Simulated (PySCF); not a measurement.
**BeCl2 (SMILES [Cl][Be][Cl]): levels of theory compared**

Wanted: a comparison of 6 runs (MP2/STO-3G, BCCD(T)/STO-3G, CCSDT(Q)/STO-3G, CCSDT/STO-3G, CISD/STO-3G, FCI/STO-3G) of BeCl2. 

The calculation is run with PySCF 2.14.0.

9 further runs of the same task are left out: 1 that didn't finish, 8 set aside as unsound or not needed.

### 1 The structure to begin with

BeCl2: 3 atoms, total charge 0, spin state singlet. As SMILES, `[Cl][Be][Cl]`. The Be1–Cl3 distance was set to 3.874 Å, away from the relaxed value. At this shape a bond of the SMILES string is far longer than usual.

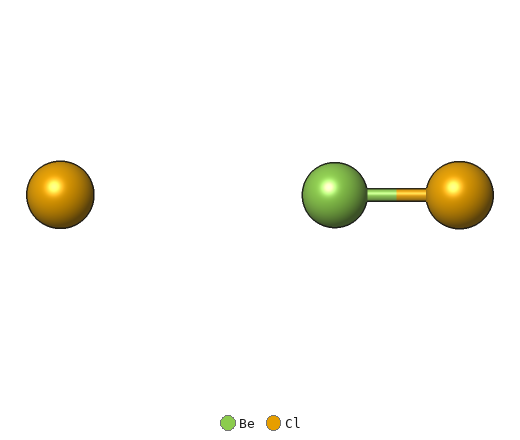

Viewed from a chosen angle; beryllium green, chlorine amber.

### 2 The energy at MP2/STO-3G (run 1)

The input, input.py:

```python
from pyscf import gto, scf, mp

mol = gto.M(
    atom='''
Be    -0.018920    -0.023787     2.112833
Cl    -0.035530    -0.044107     3.874323
Cl     0.016170     0.020060    -1.761060
''',
    charge=0,
    verbose=3,
    max_memory=1860,
    basis='sto-3g',
)

myscf = scf.RHF(mol)
myscf.conv_tol = 1e-10
myscf.kernel()
if not myscf.converged:
    myscf = myscf.newton().run(myscf.mo_coeff, myscf.mo_occ)

pt = mp.MP2(myscf, frozen=10).run()
e_tot = pt.e_tot
print('E = %.10f Eh' % e_tot)
```

Started as:

```console
$ OMP_NUM_THREADS=1 python input.py
```

The program printed:

```text
converged SCF energy = -923.478512624909
E(RMP2) = -923.561634125054  E_corr = -0.0831215001444366
E(SCS-RMP2) = -923.572464538492  E_corr = -0.0939519135833159
E = -923.5616341251 Eh
```

It took 0.76 s on 1 thread of Arm Neoverse V1, shared host; peak memory 0.12 GiB.

### 3 A single-point energy at BCCD(T)/STO-3G (run 2)

The input, calc.py:

```python
from pyscf import gto, scf, cc
from pyscf.cc.bccd import bccd_kernel_

mol = gto.Mole()
mol.atom = '''
Be  -0.018920  -0.023787   2.112833
Cl  -0.035530  -0.044107   3.874323
Cl   0.016170   0.020060  -1.761060
'''
mol.spin = 0
mol.basis = 'sto-3g'
mol.max_memory = 1860
mol.verbose = 4
mol.build()

mf = scf.RHF(mol)
mf.conv_tol = 1e-10
mf.kernel()
if not mf.converged:
    mf = mf.newton().run(mf.mo_coeff, mf.mo_occ)

mycc = cc.CCSD(mf, frozen=10).run()
mycc = bccd_kernel_(mycc, diis=True)
e_t = mycc.ccsd_t()
etot = mycc.e_tot + e_t
print('E = %.10f Eh' % etot)
```

Started as:

```console
$ OMP_NUM_THREADS=1 python calc.py
```

The program printed:

```text
PySCF version 2.14.0

[... 57 lines left out ...]
converged SCF energy = -923.478512624909
[... 12 lines left out ...]
Init t2, MP2 energy = -923.561634171992  E_corr(MP2) -0.0831215470832633
[... 15 lines left out ...]
CCSD converged
[... 44 lines left out ...]
CCSD converged
[... 28 lines left out ...]
CCSD converged
[... 22 lines left out ...]
CCSD converged
[... 21 lines left out ...]
CCSD converged
[... 3 lines left out ...]
E = -923.6215188906 Eh
```

Wall time 1.3 s (1 thread of Arm Neoverse V1, shared host); peak memory 0.1 GiB.

### 4 The energy at CCSDT(Q)/STO-3G (run 3)

The input, input.py:

```python
from pyscf import gto, cc

molecule = gto.Mole()
molecule.atom = [
    ('Be', (-0.018920, -0.023787, 2.112833)),
    ('Cl', (-0.035530, -0.044107, 3.874323)),
    ('Cl', (0.016170, 0.020060, -1.761060)),
]
molecule.basis = 'sto-3g'
molecule.verbose = 3
molecule.max_memory = 1860
molecule.spin = 0
molecule.build()

hf = molecule.RHF()
hf.conv_tol = 1e-10
hf.kernel()
if not hf.converged:
    hf = hf.newton().run(hf.mo_coeff, hf.mo_occ)

mycc = cc.CCSDT(hf, frozen=10)
mycc.kernel()
e_bracket, e_q = mycc.ccsdt_q()
e_tot = mycc.e_tot + e_q
print('E = %.10f Eh' % e_tot)
```

Started as:

```console
$ OMP_NUM_THREADS=1 python input.py
```

The program printed:

```text
converged SCF energy = -923.478512624909
_make_eris_incore_RCCSDT

WARN: A large `blksize` is being used, which may cause large memory consumption
      for storing contraction intermediates. If memory is sufficient, consider using
      `pyscf.cc.rccsdt_highm.RCCSDT` instead.

RCCSDT converged
E(RCCSDT) = -923.6215417602541   E_corr = -0.1430291353450688
E_corr(same-spin) = -0.00607014912343394
E_corr(oppo-spin) = -0.136958986221635
_make_eris_incore_RCCSDT
E = -923.6201666229 Eh
```

It took 3.6 s on 1 thread of Arm Neoverse V1, shared host; peak memory 0.12 GiB.

Runs 4 to 5 aren't shown in full; the table further down has their settings and results.

### 5 The energy at FCI/STO-3G (run 6)

The input, input.py:

```python
from pyscf import gto, scf, mcscf
from pyscf import fci

molecule = gto.M(
    atom=[
    ('Be', (-0.018920, -0.023787, 2.112833)),
    ('Cl', (-0.035530, -0.044107, 3.874323)),
    ('Cl', (0.016170, 0.020060, -1.761060)),
],
    charge=0,
    max_memory=1860,
    verbose=4,
    basis='sto-3g',
)

myscf = scf.RHF(molecule)
myscf.conv_tol = 1e-10
myscf.kernel()
if not myscf.converged:
    myscf = myscf.newton().run(myscf.mo_coeff, myscf.mo_occ)

cas = mcscf.CASCI(myscf, myscf.mo_coeff.shape[-1] - 10, (molecule.nelec[0] - 10, molecule.nelec[1] - 10))  # full CI above the frozen core
cas.fcisolver = fci.direct_spin0.FCI(molecule)  # even spin states alone
cas.kernel()
print('<S^2> = %.4f' % cas.fcisolver.spin_square(cas.ci, cas.ncas, cas.nelecas)[0])
e_tot = cas.e_tot
print('E(%s) = %.9f' % ('FCI', e_tot))
```

Started as:

```console
$ OMP_NUM_THREADS=1 python input.py
```

The program printed:

```text
PySCF version 2.14.0

[... 57 lines left out ...]
converged SCF energy = -923.478512624909
[... 1 line left out ...]
******** <class 'pyscf.mcscf.casci.CASCI'> ********
CAS (9e+9e, 13o), ncore = 10, nvir = 0
natorb = False
canonicalization = True
sorting_mo_energy = False
******** <class 'pyscf.fci.direct_spin0.FCISolver'> ********
max. cycles = 100
conv_tol = 1e-10
davidson only = False
linear dependence = 1e-14
level shift = 0.001
max iter space = 12
nroots = 1
pspace_size = 400
spin = None
Density matrix diagonal elements [1.99991958 1.99753058 1.99939639 1.98285673 1.98439196 1.98439196
 1.9998648  1.9998648  1.24347443 0.75291183 0.01908195 0.01908196
 0.01723303]
CASCI converged
CASCI E = -923.621230328454  E(CI) = -60.3408508718290  S^2 = 0.0000000
<S^2> = 0.0000
E(FCI) = -923.621230328
```

Wall time 10 s (1 thread of Arm Neoverse V1, shared host); peak memory 0.23 GiB.

### 6 All runs side by side

```tsv
run	level	energy (Eh)	dipole moment (D) of the reference	HOMO energy (eV)	LUMO energy (eV)	wall time
1	MP2/STO-3G	-923.561634	5.63	-6.48	-0.96	0.76 s
2	BCCD(T)/STO-3G	-923.621519	–	–	–	1.3 s
3	CCSDT(Q)/STO-3G	-923.620167	5.63	-6.48	-0.96	3.6 s
4	CCSDT/STO-3G	-923.621542	5.63	-6.48	-0.96	2 s
5	CISD/STO-3G	-923.608223	5.63	-6.48	-0.96	0.68 s
6	FCI/STO-3G	-923.621230	5.63	-6.48	-0.96	10 s
```

### 7 What came out

| quantity | value |
| --- | --- |
| run 6: total energy | -923.62123 Eh |
| run 6: dipole moment (Hartree–Fock density) | 5.63 D |
| run 6: HOMO energy (Hartree–Fock orbitals) | -6.48 eV |
| run 6: LUMO energy (Hartree–Fock orbitals) | -0.96 eV |
| run 6: HOMO–LUMO gap (Hartree–Fock orbitals) | 5.51 eV |
| run 6: correlation energy (10 core orbitals frozen) | -142.7 mEh |

Against full CI in this basis: MP2 +59.6 mEh; BCCD(T) -0.3 mEh; CCSDT(Q) +1.1 mEh; CCSDT -0.3 mEh; CISD +13.0 mEh. In runs 1, 2, 3, 4, 5, 6 the basis is minimal, so the values are rough. In runs 1, 5 a closed-shell determinant meets a far-stretched bond, which it describes badly. All runs together took 19 s, the longest 10 s.
